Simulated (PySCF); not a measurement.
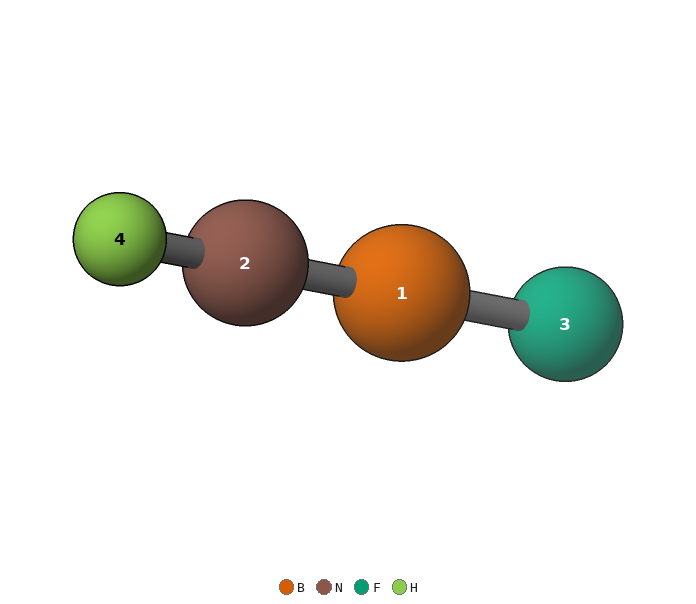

Atoms carry their numbers in the input. Computed geometry: PBE0-D4/def2-TZVP optimisation. No frequency run is at hand to confirm it as a minimum.

Give these bond angles: N2–B1–F3, B1–N2–H4.

```json
{"angle": "N2–B1–F3", "degrees": "180.0"}
{"angle": "B1–N2–H4", "degrees": "179.9"}
```

The PBE0-D4/def2-TZVP relaxation behind this (4 atoms in its input) took 49 s on 4 threads of Arm Neoverse V2. The host was shared with other jobs.
